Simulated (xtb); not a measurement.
# One shape, several levels: triplet C2H11NPSi+

We compute a comparison of 3 runs (GFN2-xTB, GFN0-xTB, GFN1-xTB) of triplet C2H11NPSi+. 

Program for the calculation: xtb 6.7.1.

2 further runs of the same task are left out: 2 set aside as unsound or not needed.

## 1. Starting point

C2H11NPSi+ has 16 atoms, charge +1, and is taken as a triplet. SMILES of the parent species: `CN[Si@@H](C)[P@@H3+]`. Geometry: relaxed at GFN2-xTB. This is one conformer, not always the lowest. That shape belongs to the parent species and isn't relaxed for this state.

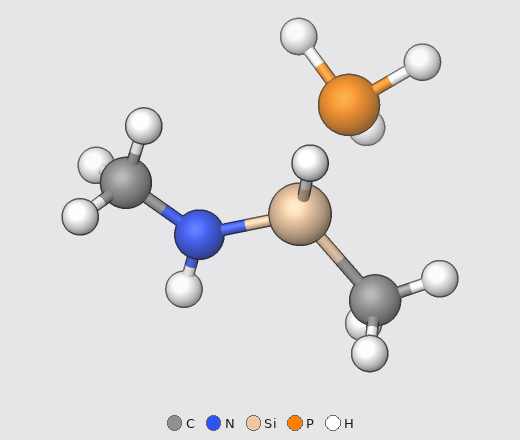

The structure, seen from a chosen angle (carbon grey, nitrogen blue, silicon light orange, phosphorus orange, hydrogen white).

## 2. Energy and forces at GFN2-xTB (run 1)

Input file mol.coord:

```
$coord
      2.119856972083      0.119808636301      4.140446630839  c
      0.956768336898     -1.260012688117      2.066982435116  n
      0.970355467734     -0.508865450839     -1.036212423177  si
     -0.722536783751     -2.882078004451     -3.078590624150  c
     -2.058894407302      3.078741802240     -1.496965446884  p
      0.687784720319      0.713900735361      5.499556556931  h
      3.083844062777      1.785715598726      3.425960080379  h
      3.493196535893     -1.067355109711      5.114033530246  h
      0.113893793531     -2.864446859708      2.674680562273  h
      3.199249637208      0.879119490437     -1.871962699054  h
      0.404269109841     -4.578768605446     -3.331114726184  h
     -2.522746581853     -3.451528074845     -2.263627335644  h
     -1.094775035779     -2.117041280157     -4.948663597080  h
     -1.962329402334      5.070324164983      0.184059324539  h
     -2.045741913475      4.465649599626     -3.706905663327  h
     -4.622194511790      2.616798251076     -1.371638810298  h
$end
```

Launch:

```console
xtb mol.coord --grad -c 1 --uhf 2 --gfn2 --json | tee mol.out
```

Log:

```text
* xtb version 6.7.1
[...]
          :  # basis functions                  43          :
[...]
          :  # electrons                        32          :
[...]
          :  Hamiltonian                  GFN2-xTB          :
[...]
          :  net charge                          1          :
          :  unpaired electrons                  2          :
[...]
   *** convergence criteria satisfied after 25 iterations ***
[...]
         ::                     SUMMARY                     ::
         :::::::::::::::::::::::::::::::::::::::::::::::::::::
         :: total energy             -16.466360800840 Eh    ::
         :: gradient norm              0.093814346946 Eh/a0 ::
         :: HOMO-LUMO gap              0.130119633653 eV    ::
         ::.................................................::
         :: SCC energy               -16.674503156623 Eh    ::
         :: -> isotropic ES            0.093378082700 Eh    ::
         :: -> anisotropic ES         -0.008588261234 Eh    ::
         :: -> anisotropic XC          0.009200160533 Eh    ::
         :: -> dispersion             -0.008781269071 Eh    ::
         :: repulsion energy           0.208142355783 Eh    ::
         :: add. restraining           0.000000000000 Eh    ::
         :: total charge               1.000000000000 e     ::
         :::::::::::::::::::::::::::::::::::::::::::::::::::::
[...]
        17        0.9253           -0.3684227             -10.0253 (HOMO)
        18        0.0747           -0.3636409              -9.8952 (LUMO)
[...]
          | TOTAL ENERGY              -16.466360800840 Eh   |
          | GRADIENT NORM               0.093814346946 Eh/α |
          | HOMO-LUMO GAP               0.130119633653 eV   |
           -------------------------------------------------
[...]
```

Standard error:

```text
normal termination of xtb
```

It took 0.068 s on 1 thread of Intel Xeon Platinum 8259CL at 2.50GHz (Skylake/Cascade Lake), shared host.

## 3. Energy and forces at GFN0-xTB (run 2)

Input file input.inp:

```
$chrg 1
$spin 2
$end
```

Input file geom.xyz:

```xyz
16
C2H11NPSi
C      1.12178000     0.06340000     2.19103000
N      0.50630000    -0.66677000     1.09380000
Si     0.51349000    -0.26928000    -0.54834000
C     -0.38235000    -1.52513000    -1.62912000
P     -1.08952000     1.62920000    -0.79216000
H      0.36396000     0.37778000     2.91024000
H      1.63190000     0.94496000     1.81294000
H      1.84852000    -0.56482000     2.70623000
H      0.06027000    -1.51580000     1.41538000
H      1.69297000     0.46521000    -0.99060000
H      0.21393000    -2.42298000    -1.76275000
H     -1.33498000    -1.82647000    -1.19786000
H     -0.57933000    -1.12029000    -2.61872000
H     -1.03842000     2.68310000     0.09740000
H     -1.08256000     2.36312000    -1.96161000
H     -2.44596000     1.38475000    -0.72584000
```

Launch:

```console
xtb geom.xyz --input input.inp --gfn 0 --grad -P 1 > out.txt
```

Log:

```text
* xtb version 6.7.1
[...]
          :  # basis functions                  54          :
[...]
          :  # electrons                        32          :
[...]
 Zeroth order Hamiltonian       ...        0 min,  0.001 sec (  8.665%)
[...]
         ::                     SUMMARY                     ::
         :::::::::::::::::::::::::::::::::::::::::::::::::::::
         :: total energy             -15.719473829879 Eh    ::
         :: gradient norm              0.082471887730 Eh/a0 ::
         :: HOMO-LUMO gap              1.157534804797 eV    ::
         ::.................................................::
         :: H0 energy                -17.142141784508 Eh    ::
         :: repulsion energy           0.233330306357 Eh    ::
         :: electrostat energy         1.206330584999 Eh    ::
         :: -> Gsolv                   0.000000000000 Eh    ::
         ::    -> Gsasa                0.000000000000 Eh    ::
         ::    -> Gshift               0.000000000000 Eh    ::
         :: dispersion energy         -0.004196217717 Eh    ::
         :: short-range corr.         -0.012796719010 Eh    ::
         :: add. restraining           0.000000000000 Eh    ::
         :: total charge               1.000000000000 e     ::
         :::::::::::::::::::::::::::::::::::::::::::::::::::::
[...]
        17        1.0000           -0.2648273              -7.2063 (HOMO)
        18                         -0.2222887              -6.0488 (LUMO)
[...]
          | TOTAL ENERGY              -15.719473829879 Eh   |
          | GRADIENT NORM               0.082471887730 Eh/α |
          | HOMO-LUMO GAP               1.157534804797 eV   |
           -------------------------------------------------
[...]
```

Standard error:

```text
normal termination of xtb
```

It took 0.085 s on 1 thread of Intel Xeon Platinum 8259CL at 2.50GHz (Skylake/Cascade Lake), shared host.

## 4. Energy and gradient at GFN1-xTB (run 3)

Input file input.xyz:

```xyz
16
C2H11NPSi
C      1.121780     0.063400     2.191030
N      0.506300    -0.666770     1.093800
Si     0.513490    -0.269280    -0.548340
C     -0.382350    -1.525130    -1.629120
P     -1.089520     1.629200    -0.792160
H      0.363960     0.377780     2.910240
H      1.631900     0.944960     1.812940
H      1.848520    -0.564820     2.706230
H      0.060270    -1.515800     1.415380
H      1.692970     0.465210    -0.990600
H      0.213930    -2.422980    -1.762750
H     -1.334980    -1.826470    -1.197860
H     -0.579330    -1.120290    -2.618720
H     -1.038420     2.683100     0.097400
H     -1.082560     2.363120    -1.961610
H     -2.445960     1.384750    -0.725840
```

Launch:

```console
xtb input.xyz --grad --chrg 1 -u 2 --gfn1 > xtb.out
```

Log:

```text
* xtb version 6.7.1
[...]
          :  # basis functions                  54          :
[...]
          :  # electrons                        32          :
[...]
          :  Hamiltonian                  GFN1-xTB          :
[...]
          :  net charge                          1          :
          :  unpaired electrons                  2          :
[...]
   *** convergence criteria satisfied after 19 iterations ***
[...]
         ::                     SUMMARY                     ::
         :::::::::::::::::::::::::::::::::::::::::::::::::::::
         :: total energy             -17.248001100787 Eh    ::
         :: gradient norm              0.089467315925 Eh/a0 ::
         :: HOMO-LUMO gap              0.162908772804 eV    ::
         ::.................................................::
         :: SCC energy               -17.444694089558 Eh    ::
         :: -> electrostatic           0.087121707774 Eh    ::
         :: repulsion energy           0.203035062874 Eh    ::
         :: dispersion energy         -0.006342074103 Eh    ::
         :: halogen bond corr.         0.000000000000 Eh    ::
         :: add. restraining           0.000000000000 Eh    ::
         :: total charge               0.999999999865 e     ::
         :::::::::::::::::::::::::::::::::::::::::::::::::::::
[...]
        17        0.9589           -0.3720504             -10.1240 (HOMO)
        18        0.0411           -0.3660636              -9.9611 (LUMO)
[...]
          | TOTAL ENERGY              -17.248001100787 Eh   |
          | GRADIENT NORM               0.089467315925 Eh/α |
          | HOMO-LUMO GAP               0.162908772804 eV   |
           -------------------------------------------------
[...]
```

Standard error:

```text
normal termination of xtb
```

Wall time 0.14 s (1 thread of Intel Xeon Platinum 8259CL at 2.50GHz (Skylake/Cascade Lake), shared host).

## 5. Overview of the runs

```tsv
run	level	energy (Eh)	HOMO energy (eV)	LUMO energy (eV)	dispersion energy (kJ/mol)	wall time
1	GFN2-xTB	-16.466361	-10.03	-9.90	-23.06	0.068 s
2	GFN0-xTB	-15.719474	-7.21	-6.05	-11.02	0.085 s
3	GFN1-xTB	-17.248001	-10.12	-9.96	-16.65	0.14 s
```

## 6. Outcome

| quantity | value |
| --- | --- |
| run 3: total energy | -17.24800 Eh |
| run 3: HOMO energy (partly filled) | -10.12 eV |
| run 3: LUMO energy | -9.96 eV |
| run 3: dispersion energy | -16.65 kJ/mol |
| run 3: largest force on an atom | 3.187 eV/Å |

**Reading.** Force-field and semi-empirical energies have zeros of their own, so their totals don't compare. All runs together took 0.29 s, the longest 0.14 s.
